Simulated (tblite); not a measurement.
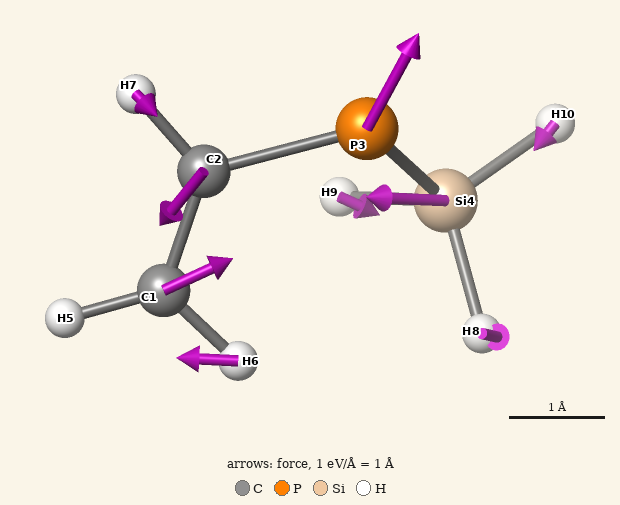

Starting geometry of C$_{2}$H$_{6}$PSi (charge −1) with the computed forces as purple arrows. Style: ball-and-stick. Shown at a tilt.

Level of theory: tblite 0.8.0, GFN2-xTB geometry optimisation, gas phase. 

What follows when this structure is relaxed?

Answer. It isn't relaxed: the largest force vector, on P3, is 1.18 eV/Å. The final displacements have little in common with the starting forces (cosine between the two patterns 0.27). After 58 geometry steps the energy has fallen by 44.3 kJ/mol. The atom that moves furthest after the best rigid fit is H6 (0.76 Å). By element the largest moves are H 0.76 Å, P 0.67 Å, C 0.15 Å, Si 0.11 Å. Near-neighbour distances that change, for instance: C1–H6 1.093 → 1.077 Å, Si4–H10 1.485 → 1.472 Å, P3–Si4 2.174 → 2.163 Å, C2–P3 1.775 → 1.767 Å. Bond angles that change, for instance: P3–Si4–H8 105.4° → 118.0°, C1–C2–P3 122.9° → 131.3°, H8–Si4–H9 110.2° → 102.5°. Among other motions, groups turn about C2–P3 by about 55°, P3–Si4 by about 30°. The run took 0.2 s on 1 thread of Arm Neoverse V2 (shared host).
